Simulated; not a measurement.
Molecular dynamics of C2H5BOSi

System: C2H5BOSi, SMILES BC=C1O[SiH2]1.
Method: UKS PBE, rpa/def2-SVP.

The geometry comes from this level: PBE0-D4/def2-TZVP.

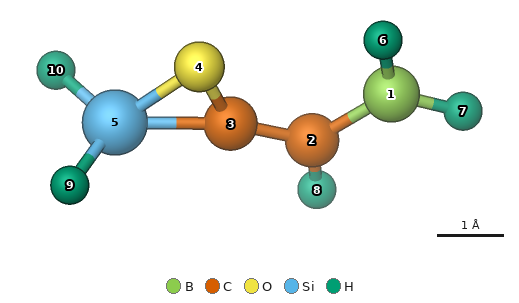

*The structure as given in the input (ball-and-stick view, seen at a tilt; atoms are numbered from 1 in the order of the input).*

### Input file
```yaml
crystal:
  periodic: [false, false, false]
  atoms:
    - {symbol: B, position_ang: [-1.938265, 0.461390, 0.742264]}
    - {symbol: C, position_ang: [-0.937316, 0.405224, -0.400437]}
    - {symbol: C, position_ang: [0.315048, -0.047828, -0.244566]}
    - {symbol: O, position_ang: [0.970601, -0.531297, 0.856885]}
    - {symbol: Si, position_ang: [2.012564, -0.551182, -0.491360]}
    - {symbol: H, position_ang: [-1.626556, 0.093692, 1.836533]}
    - {symbol: H, position_ang: [-3.046347, 0.874663, 0.553689]}
    - {symbol: H, position_ang: [-1.179699, 0.728993, -1.408270]}
    - {symbol: H, position_ang: [3.136551, 0.403685, -0.444026]}
    - {symbol: H, position_ang: [2.376319, -1.888539, -0.997811]}
basis:
  gaussian: {orbitals: def2-SVP}
magnetization: {spin_polarized: true, initial_magnetization: 0}
hamiltonian: {xc: {name: PBE}}
correlation: {method: rpa}
md: {timestep: 0.5 fs, n_steps: 30, ensemble: nvt_nose_hoover, temperature: 1000, initial_velocities: maxwell_boltzmann, seed: 976}
```

Run on 2 threads of Arm Neoverse V2, 23 GiB of memory available, shared host.

Run as:
```bash
dft run in.yaml --threads 2 --pin off --events-out ev --progress --plain --max-ram 4352MiB
```

### The program's output
```
Error: forces are implemented only for Hartree–Fock and Kohn–Sham states of molecules, for MP2, coupled cluster and FCI on these and for active spaces without a correction or with SC-NEVPT2: ask for no forces
```

### Outcome

- outcome: refused by the program

### What went wrong

The program refused the input: “forces are implemented only for Hartree–Fock and Kohn–Sham states of molecules, for MP2, coupled cluster and FCI on these and for active spaces without a correction or with SC-NEVPT2: ask for no forces”

Timing: the run behind this (10 atoms in its input) lasted 0.05 s of wall time on 2 threads of Arm Neoverse V2. The machine was shared, and the program was a development build.
